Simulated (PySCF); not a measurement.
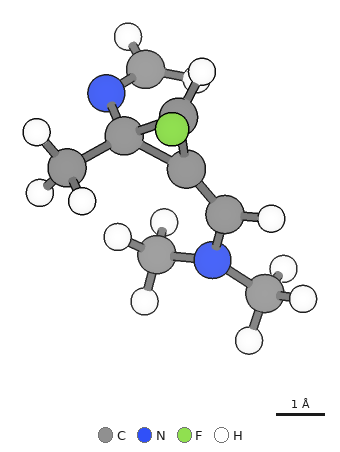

This is the input geometry for a relaxation of C$_{8}$H$_{13}$FN$_{2}$. The picture is a ball-and-stick view, seen from a free direction.

The start comes from GFN2-xTB.

Level of theory: PBE0-D3(BJ)/def2-SVP geometry optimisation, gas phase in PySCF.

```xyz
24

C     1.7701    2.0808   -0.1289
N     2.1579    0.9921    0.3588
C     1.6411   -0.2547   -0.0586
C     2.0589   -1.3754    0.8748
C     0.3709   -0.3743   -0.8243
C    -0.9523   -0.3931   -0.8969
N    -1.8438   -0.2124    0.1234
C    -1.3793    0.2843    1.3936
C    -3.2110    0.1096   -0.1973
C     1.6095   -0.5705   -1.5585
F     1.9767   -1.8270   -1.9726
H     2.2288    2.9876    0.2370
H     0.9969    2.1871   -0.8973
H     3.1434   -1.4589    0.8788
H     1.7282   -1.1636    1.8894
H     1.6295   -2.3178    0.5453
H    -1.4132   -0.6202   -1.8516
H    -2.0956    0.0069    2.1674
H    -1.2668    1.3763    1.3948
H    -0.4173   -0.1623    1.6263
H    -3.3677    1.1912   -0.3046
H    -3.8608   -0.2525    0.6013
H    -3.5003   -0.3776   -1.1265
H     1.9844    0.1641   -2.2663
```

> Predict the outcome.

The atom that moves furthest after the best rigid fit is H13 (0.59 Å). Largest moves by element: H 0.59 Å, N 0.23 Å, C 0.13 Å, F 0.13 Å. Some distances before and after: N2–C3 1.413 → 1.435 Å, C1–H12 1.080 → 1.099 Å, C5–C6 1.325 → 1.342 Å, C1–H13 1.095 → 1.108 Å. Bond angles that change, for instance: C1–N2–C3 122.5° → 119.8°, N2–C3–C10 118.6° → 115.9°, C3–C10–H24 119.4° → 117.1°. Among other motions, torsion angles change about N2–C3 by about 25°. The energy falls by 2.87 kcal/mol in 9 geometry steps. The largest force component goes from 1.4 to 0.015 eV/Å. The run took roughly 6 core-minutes on a shared host.

History of the run:

| step | E − E(0), kcal/mol | largest force component, eV/Å |
| --- | --- | --- |
| 0 | 0.00 | 1.4099 |
| 1 | -2.28 | 0.2177 |
| 2 | -2.25 | 0.3190 |
| 3 | -2.50 | 0.1864 |
| 4 | -2.64 | 0.1511 |
| 5 | -2.74 | 0.2241 |
| 6 | -2.83 | 0.0822 |
| 7 | -2.83 | 0.0544 |
| 8 | -2.86 | 0.0204 |
| 9 | -2.87 | 0.0155 |

The structure at the end:

```xyz
24

C     1.6642    2.0762   -0.0506
N     2.2956    1.0041    0.1700
C     1.6758   -0.2592   -0.1132
C     2.0854   -1.3267    0.8736
C     0.3989   -0.3669   -0.8572
C    -0.9416   -0.3819   -0.9201
N    -1.8287   -0.1471    0.0898
C    -1.3435    0.2531    1.3820
C    -3.1956    0.1718   -0.2231
C     1.6167   -0.6577   -1.5858
F     1.9269   -1.9409   -1.9308
H     2.1619    3.0372    0.1417
H     0.6270    2.1020   -0.4394
H     3.1832   -1.3848    0.9209
H     1.7177   -1.0822    1.8827
H     1.6846   -2.3048    0.5787
H    -1.4136   -0.6373   -1.8760
H    -2.1147    0.0606    2.1425
H    -1.0761    1.3272    1.4249
H    -0.4483   -0.3272    1.6414
H    -3.3745    1.2628   -0.3030
H    -3.8696   -0.2231    0.5540
H    -3.4772   -0.2875   -1.1810
H     2.0335    0.0518   -2.3143
```

The end point in the same view:

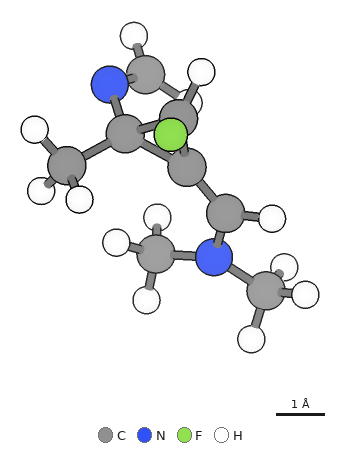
